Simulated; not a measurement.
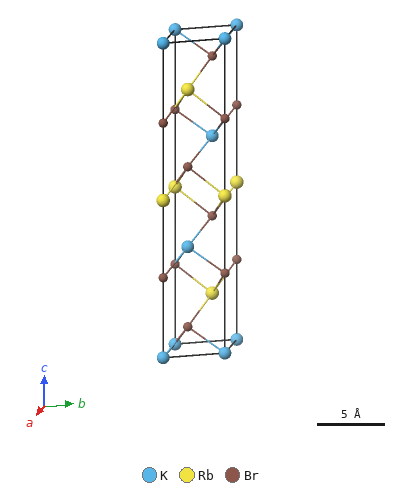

The structure as given in the input (ball-and-stick view of the cell 3 times as large as that of the calculation, set on its symmetry axes, seen slightly off an axis).

# KRbBr₂: single-point calculation

The run: single-point calculation of KRbBr₂ (4 atoms in the cell). Method and program: DFT, PBE, plane waves, PAW, no spin polarisation.

The structure was built on a prototype by a generator; it need not be a known phase. The geometry comes from this level: r2SCAN (a point of a series of volumes). It belongs to a series of runs on one base structure; here: volume +12%.

## Input
```yaml
crystal:
  lattice:
    - [2.4810366005, 1.4324271492, 8.1229252238]
    - [-2.4810366005, 1.4324271492, 8.1229252238]
    - [0.0, -2.8648542983, 8.1229252238]
  atoms:
    - { symbol: K, position: [1.0, 0.0, 0.0] }
    - { symbol: Rb, position: [0.5, 0.5, 0.5] }
    - { symbol: Br, position: [0.2542253053, 0.2542253053, 0.2542253053] }
    - { symbol: Br, position: [0.7457746947, 0.7457746947, 0.7457746947] }
kpoints:
  mp_grid: { grid: [2, 2, 2] }
hamiltonian:
  xc: pbe
scf:
  occupations: { method: fermi_dirac, width: 0.02 }
  n_extra_bands: 5
output:
  forces: true
  stress: true
  eigenvalues: true
basis:
  ecutwfc: 260
```

Run on 2 threads of Arm Neoverse V1, 24 GiB of memory available, shared host.

Launch command:
```bash
dft run input.yaml --threads 2 --pin off --max-ram 2764MiB --backend cpu --events-out ev --progress --plain --runs-dir out
```

## Log
```
Warning: basis.ecutwfc = 260 eV is below the records' recommended 420 eV, and the density's cutoff is lower with it unless basis.ecutrho_ratio is high enough to keep the records' density cutoff: compare with a run at a higher cutoff
basis.fft_grid_basis auto: the FFT boxes are laid along the combinations [[1, 0, -1], [0, 1, -1], [0, 0, 1]] of the cell's own vectors, 4.962, 4.962 and 8.613 Å long. The dense box has 27×27×48 points. Along the cell's own vectors, as sized, it would have 48×48×48, 3.16 times as many. Of the 12 symmetry operations that the crystal satisfies within crystal.symmetry.tolerance (time reversal apart; of a slab, those that keep its plane) the dense box along the cell's own vectors carries 12, and the one as laid loses 8 of those. basis.fft_grid_basis: typed keeps the cell's own vectors: state it where this run's energies or levels are differenced outside the engine with another run's, or held beside a run that keeps those vectors.
scf.n_extra_bands = 5 over 16 filled bands (N_el = 32.0): the run solves 21 bands
Engine: dft, aarch64-unknown-linux-gnu
Pseudopotentials: kind: paw
Pseudopotential: K, paw, valence charge 9, recommended cutoff 420 eV (normal), K.paw
Pseudopotential: Rb, paw, valence charge 9, recommended cutoff 420 eV (normal), Rb.paw
Pseudopotential: Br, paw, valence charge 7, recommended cutoff 420 eV (normal), Br.paw
Functional definition: PBE
  parameter kappa = 0.804
  parameter beta = 0.06672455060314922
  exchange = pbe_x(kappa = kappa, mu = beta*pi^2/3)
  correlation = pbe_c(beta = beta)
Crystal: 4 atoms, lattice volume = 173.209 Å³
Basis set: ecut = 260 eV, 1701 PW (Γ), FFT grids on a1−a3, a2−a3, a3, exchange–correlation on 54×54×96 points (8 copies of the dense FFT grid, shifted against one another)
Bands: 21, of which v1, the nominal top of the filled ones, is band 16 counted from 1 (15 counted from 0)
Symmetry: 12 space group operations
Space group: R-3m (ITA 166), of the structure as read, at distance tolerance 5.6e-5 Å
k-points: 4 of 8
Non-local potential: K, projectors of the file, l = 0: 3, l = 1: 2, l = 2: 2
Non-local potential: Rb, projectors of the file, l = 0: 3, l = 1: 2, l = 2: 2
Non-local potential: Br, projectors of the file, l = 0: 2, l = 1: 2, l = 2: 2
PAW form: soft (Blöchl's): semilocal exchange-correlation on the pseudo side does not see the compensation charge
PAW one-centre angular grid: K, 110 points (default); XC on 64 Gauss nodes
PAW one-centre angular grid: Rb, 110 points (default); XC on 64 Gauss nodes
PAW one-centre angular grid: Br, 110 points (default); XC on 64 Gauss nodes
Initial density: superposition of atomic densities (neutral atoms: chi_scale 0, normalization atom), corrected by the library's trained network
Initial wavefunctions: pseudopotential atomic-orbital guess
Functional: x = pbe(κ = 0.804, μ = 0.2195149727645171), c = pbe(β = 0.06672455060314922)
SCF iter   1: F=—  HF=-10378.155028 eV  |F-HF|=—  |Δ(HF+E_count)|=         —  Δρ=2.43e-3  dr2=2.71e-3  ethr=1.77e-3  ⟨swp⟩=10.2  Hψ=469  notcnv=0
preconditioner: auto → Resta (q_TF=auto, 2.059 Å⁻¹)  ε∞=2.3  [insulator: Δε(μ)=4.076 eV  Ē_g=13.135 eV  σ=0.020 eV  W_gap=1.00  n_scr=28 (ndim 8)  ℏωp=14.9 eV  f_vac=0.106  D(μ)=0.00/eV (n_scr^D=0)  ε∞_Penn≈2.3]
SCF iter   2: F=—  HF=-10378.156009 eV  |F-HF|=—  |Δ(HF+E_count)|=   9.81e-4  Δρ=1.18e-3  dr2=5.59e-4  ethr=8.47e-6  ⟨swp⟩=2.2  Hψ=197  notcnv=0  defer=3
SCF iter   3: F=—  HF=-10378.156561 eV  |F-HF|=—  |Δ(HF+E_count)|=   5.52e-4  Δρ=1.56e-4  dr2=2.57e-5  ethr=1.75e-6  ⟨swp⟩=2.0  Hψ=119  notcnv=0  defer=3
SCF iter   4: F=—  HF=-10378.156606 eV  |F-HF|=—  |Δ(HF+E_count)|=   4.50e-5  Δρ=2.10e-5  dr2=1.48e-6  ethr=8.02e-8  ⟨swp⟩=2.0  Hψ=104  notcnv=0  defer=3
SCF iter   5: F=—  HF=-10378.156608 eV  |F-HF|=—  |Δ(HF+E_count)|=   1.42e-6  Δρ=8.73e-6  dr2=2.20e-7  ethr=4.62e-9  ⟨swp⟩=2.0  Hψ=113  notcnv=0  defer=3
SCF iter   6: F=-10378.156608 eV  HF=-10378.156608 eV  |F-HF|=3.87e-9  |Δ(HF+E_count)|=   4.59e-7  Δρ=1.56e-6  dr2=5.78e-9  ethr=3.13e-10  ⟨swp⟩=9.8  Hψ=399  notcnv=0
SCF 1 converged in 6 iterations: F = -10378.156608 eV  dr2 = 5.78e-9
  greatest PAW one-centre occupation: 0.988 electrons in one spin orbital (limit 2), on the K atom at site 0 (counted from 0), in its partial waves of l = 0
```

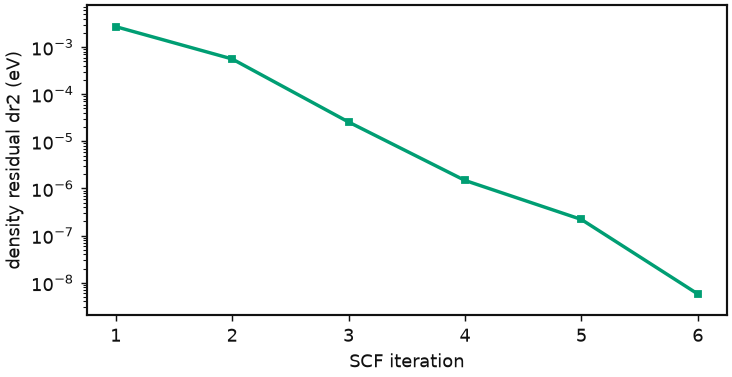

Convergence of the self-consistent field: density residual dr2 against the SCF iteration. The residual falls at every step.

```
SCF converged after 6 iterations
Free energy (F): -10378.156608 eV
Harris-Foulkes:  -10378.156608 eV  (|F-HF|=3.87e-9)
Internal energy: -10378.156608 eV  (E = F + TS)
E sigma→0 (E₀):  -10378.156608 eV
Fermi energy:    2.429235 eV
--- Per-component energies (eV) ---
  E_band       = -268.605889
  E_kinetic    = 712.524757
  E_local      = -1743.829205  (includes V_loc(G=0)·N_el)
  E_nonlocal   = 326.153889
  E_hartree    = 517.777553
  E_xc         = -795.582315
  E_vxc        = -509.968426  (∫ρ·V_xc dr)
  E_paw        = -7893.086600  (= ΣΔE_a)
  E_vpaw       = -89.041461  (= ΣTr[D̂ρ^β])
  E_aug_tail   = -0.000039  (compensation charges beyond the density's cutoff)
  E_ewald      = -1502.114648
  E_smearing   = -0.000000  (= −TS)
  E_closure    = 0.000000  (closes the sum)
  Σ components = -10378.156608   (vs F -10378.156608, Δ=0.00e0)
--- Forces (eV/Å), atoms counted from 1 ---
  atom   1  K     -0.00000000     0.00000000     0.00000000
  atom   2  Rb     0.00000000     0.00000000     0.00000000
  atom   3  Br     0.00000000    -0.00000000    -0.03349065
  atom   4  Br     0.00000000     0.00000000     0.03349065
  max |Σ_I F_I| component: 1.39e-17 eV/Å
--- Stress (GPa, compression-positive) ---
       -0.530425       0.000000       0.000000
        0.000000      -0.530425      -0.000000
        0.000000      -0.000000      -0.857764
  P = ⅓ Tr σ = -0.6395 GPa (-6.395 kbar)
--- Band table (eV) ---
  k-point 0: bands = ["-27.7449", "-24.3922", "-11.7943", "-11.6889", "-11.1921", "-11.1921", "-11.0824", "-8.4594", "-8.4594", "-8.4325", "-0.4888", "0.1314", "0.1314", "0.3807", "0.3807", "0.3830", "4.4550", "6.7728", "7.4536", "7.7417", "7.7417"]
  k-point 1: bands = ["-27.7430", "-24.3881", "-11.7713", "-11.6487", "-11.2228", "-11.1981", "-11.0574", "-8.5162", "-8.4842", "-8.4687", "-0.2641", "-0.2542", "0.0079", "0.1190", "0.1209", "0.1964", "6.6777", "6.9610", "7.1745", "7.5445", "8.7243"]
  k-point 2: bands = ["-27.7429", "-24.3881", "-11.7946", "-11.6153", "-11.2223", "-11.1980", "-11.0673", "-8.5160", "-8.4841", "-8.4679", "-0.4891", "-0.1766", "0.1294", "0.1352", "0.1818", "0.1903", "6.1768", "6.7818", "7.0614", "7.9003", "9.0575"]
  k-point 3: bands = ["-27.7443", "-24.3918", "-11.7794", "-11.6839", "-11.1887", "-11.1887", "-11.0726", "-8.4593", "-8.4593", "-8.4323", "-0.1540", "-0.0639", "0.2412", "0.2412", "0.2632", "0.2632", "5.5217", "5.6680", "7.2205", "7.8756", "8.2510"]
```

## Summary

```json
{"quantity": "outcome", "value": "converged"}
{"quantity": "space group (tolerance 0.01 Å)", "value": "R-3m (166)"}
{"quantity": "electrons treated", "value": "32"}
{"quantity": "free energy", "value": "−10378.1566 eV"}
{"quantity": "Fermi energy", "value": "2.429 eV"}
{"quantity": "gap on the k-point mesh", "value": "4.07 eV"}
{"quantity": "pressure", "value": "−0.64 GPa"}
{"quantity": "largest force (length of the vector)", "value": "0.033 eV/Å"}
{"quantity": "wall time", "value": "0.56 s (CPU time 0.96 s)"}
{"quantity": "peak memory", "value": "0.29 GiB"}
```

Warnings of the run: the cutoff is below the recommended one. The k-point mesh is coarse for a cell of this size, so the results may not be converged.
